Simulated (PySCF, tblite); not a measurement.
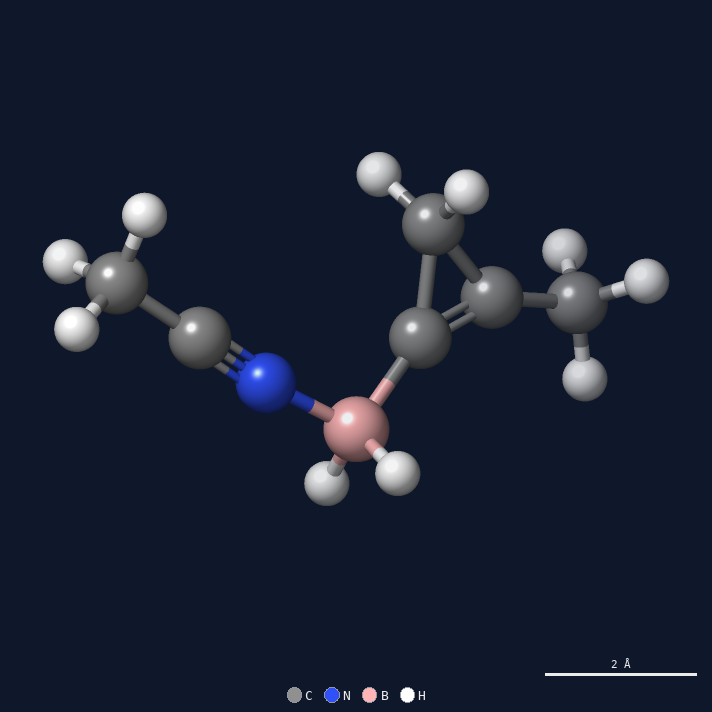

A ball-and-stick model of a molecule. Double and triple bonds are drawn as two and three sticks.

Computed geometry: GFN2-xTB optimisation. A GFN2-xTB frequency run at this geometry shows a minimum.

Count the atoms of each element.

C6H10BN, 18 atoms: 6 carbon, 10 hydrogen, 1 boron and 1 nitrogen.

Name functional groups in it.

Among them: alkene, B–H bond.

Write the SMILES.

CC#[N+][BH2-]C1=C(C)C1

How many bonds of each kind are drawn?

8 C–H, 5 C–C, 2 B–H, 1 C–N, 1 B–N, 1 C–B.

Does it have rings?

Independent rings (smallest set): 1 of 3 members.

The parts below concern this one geometry. Atoms keep their numbers from picture to picture.

### Shape

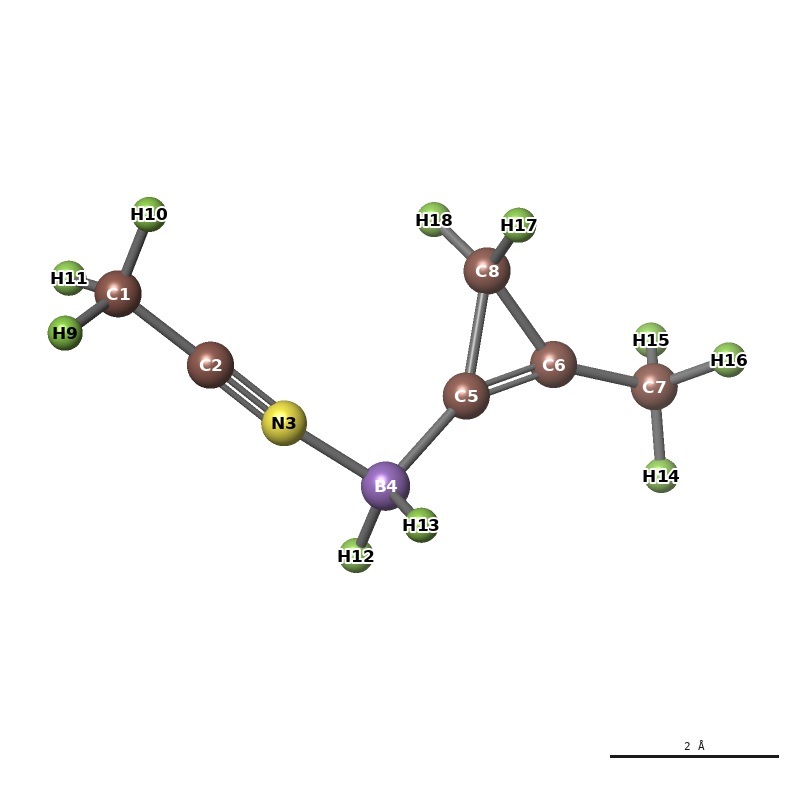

Atoms carry their numbers in the input. A GFN2-xTB frequency run at this geometry shows a minimum.

Give the bond lengths. Leave out bonds to hydrogen.

| bond | length (Å) | order |
| --- | --- | --- |
| C1–C2 | 1.431 | single |
| C2–N3 | 1.149 | triple |
| N3–B4 | 1.477 | single |
| B4–C5 | 1.576 | single |
| C5–C6 | 1.304 | double |
| C5–C8 | 1.519 | single |
| C6–C7 | 1.469 | single |
| C6–C8 | 1.494 | single |

### Excitation

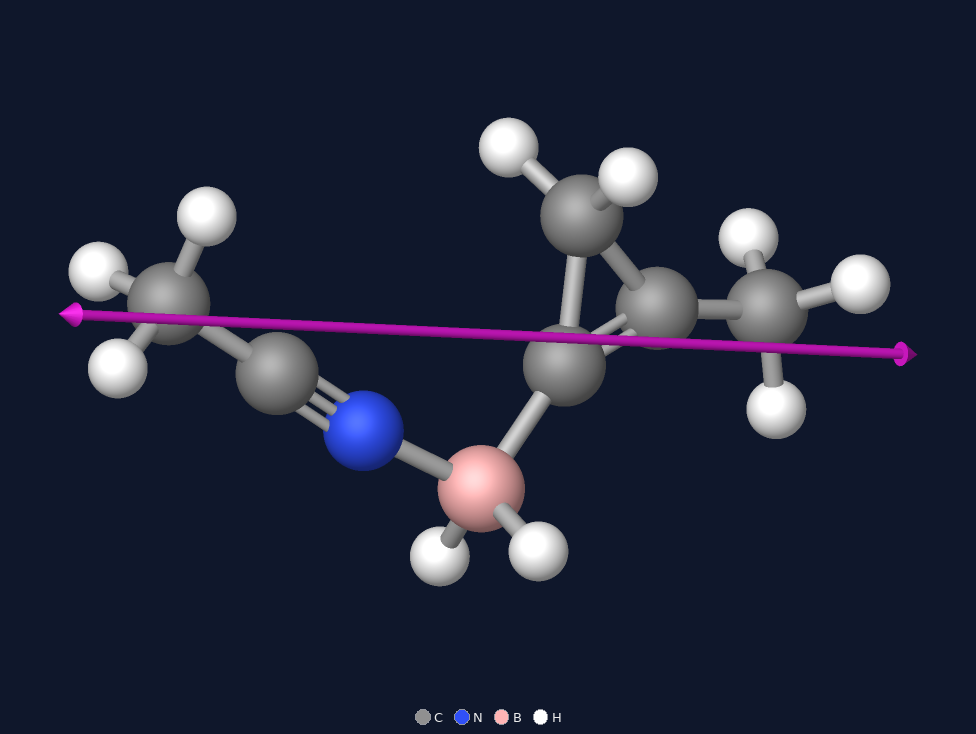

The double arrow shows the direction of the transition dipole to excited singlet state 5 (its length means nothing). A GFN2-xTB frequency run at this geometry shows a minimum. Properties computed with TDDFT PBE0/def2-SVPD, vertical, gas phase, core orbitals frozen in the response (PySCF 2.14.0).

Give its energy, strength and character.

5.22 eV (237 nm), oscillator strength 0.042, mainly HOMO−1 → LUMO (weight 0.64); transition dipole 1.46 D.

### NMR shielding

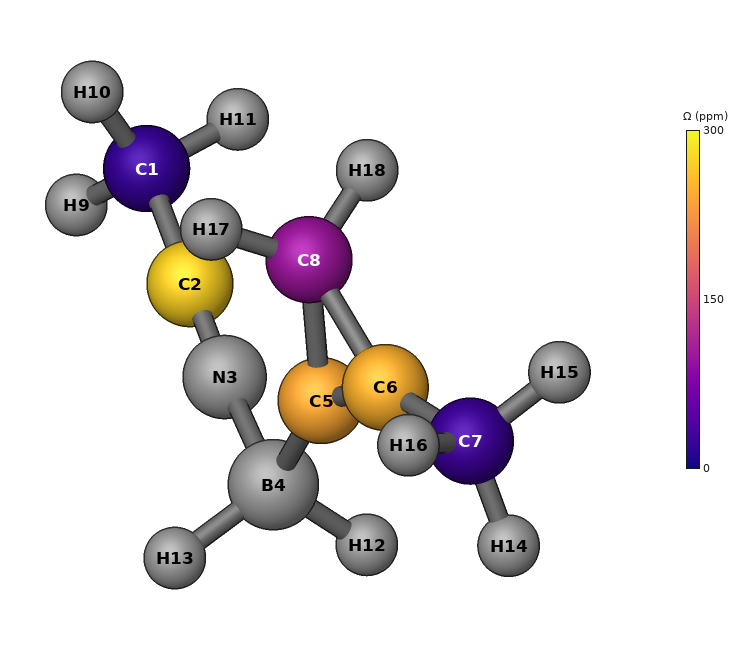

The C atoms are coloured by the span of their shielding tensor. A GFN2-xTB frequency run at this geometry shows a minimum. Properties computed with GIAO PBE0/pcSseg-1 NMR shielding, non-relativistic, gas phase (PySCF 2.14.0). Principal shieldings σ11 ≤ σ22 ≤ σ33, span Ω = σ33 − σ11, skew κ = 3(σiso − σ22)/Ω.

Give the shielding tensors of the C atoms.

```tsv
atom	σ11	σ22	σ33	σiso	Ω	κ
C1	176.9	177.2	200.4	184.8	23.5	0.98
C2	−23.1	−18.3	248.9	69.2	272.0	0.96
C5	−74.5	101.6	167.3	64.8	241.8	−0.46
C6	−87.8	117.1	161.5	63.6	249.3	−0.64
C7	157.1	170.7	186.3	171.3	29.2	0.07
C8	142.7	148.3	244.3	178.4	101.6	0.89
```

Shieldings and span in ppm.

### Ring current

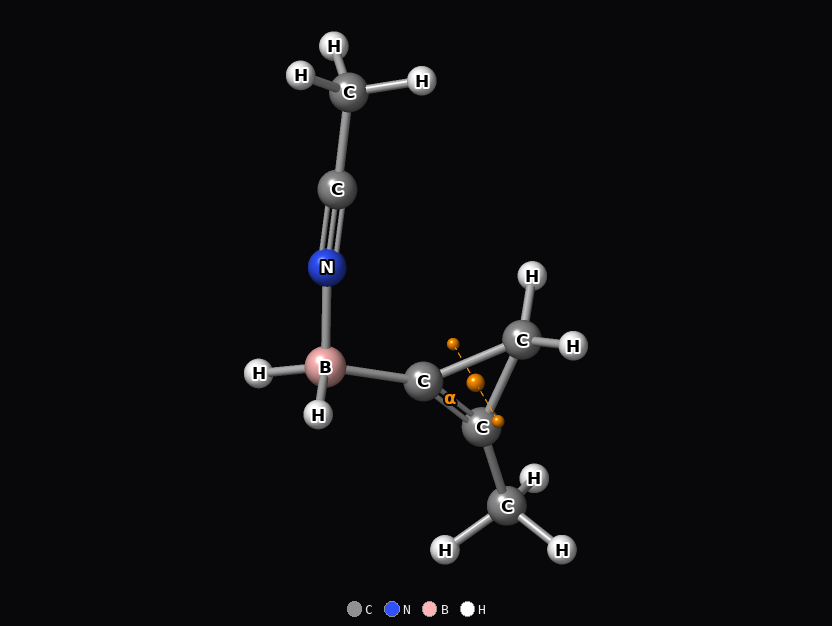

The small points mark where nucleus-independent chemical shifts (NICS) were computed: at the centre of each lettered ring and 1 Å above and below it. A GFN2-xTB frequency run at this geometry shows a minimum. Method: GIAO PBE0/pcSseg-1 NMR shielding, non-relativistic, gas phase (PySCF 2.14.0).

Give NICS(0), NICS(1) and the out-of-plane component NICS(1)zz for each ring (means of the two sides).

| ring | members | NICS(0) | NICS(1) | NICS(1)zz |
| --- | --- | --- | --- | --- |
| α | C3 | −32.2 | −8.4 | −17.1 |

Values in ppm.

### Polarisability

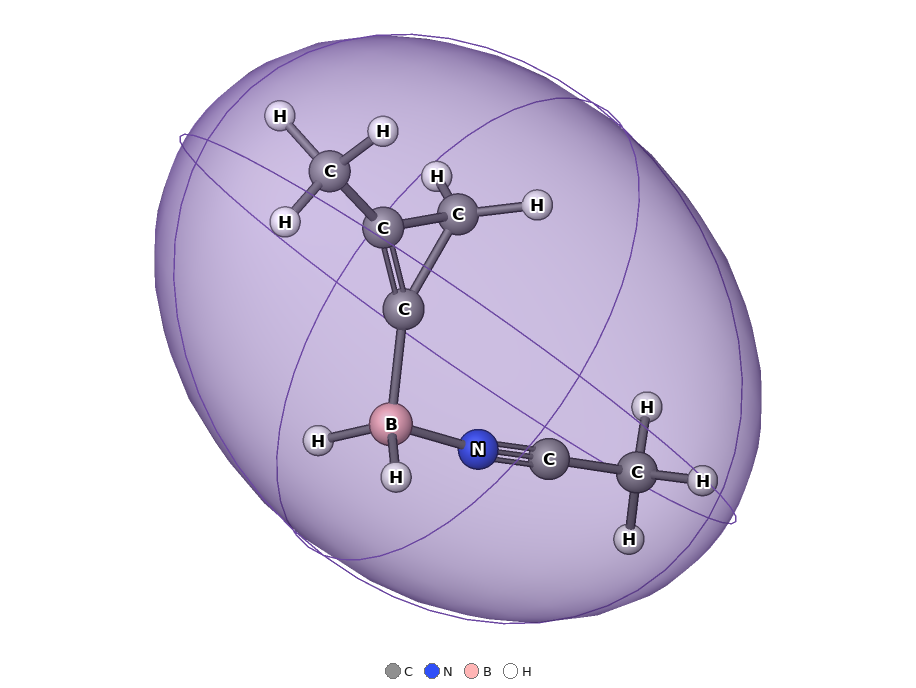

The ellipsoid shows the static dipole polarisability: its half-axes are proportional to the principal values. A GFN2-xTB frequency run at this geometry shows a minimum. Level of theory: PBE0/def2-SVPD (PySCF 2.14.0).

How large and how anisotropic is the polarisability?

Principal values 69.7, 90.5, 136.4 bohr³; mean 98.9 bohr³ (14.65 Å³); anisotropy 59.0 bohr³, so the longest axis is 1.96 times the shortest.

The geometry is semi-empirical. Around B such bond lengths and angles can be off by a tenth of an ångström or more and by several degrees, and values that hang on the shape move with them.

Wall time of the runs with 18 atoms in the input: PBE0/pcSseg-1 NMR shielding in PySCF, 62 s; TDDFT PBE0/def2-SVPD in PySCF, 84 s. They ran on one thread of Arm Neoverse N1. The hosts were shared with other jobs.
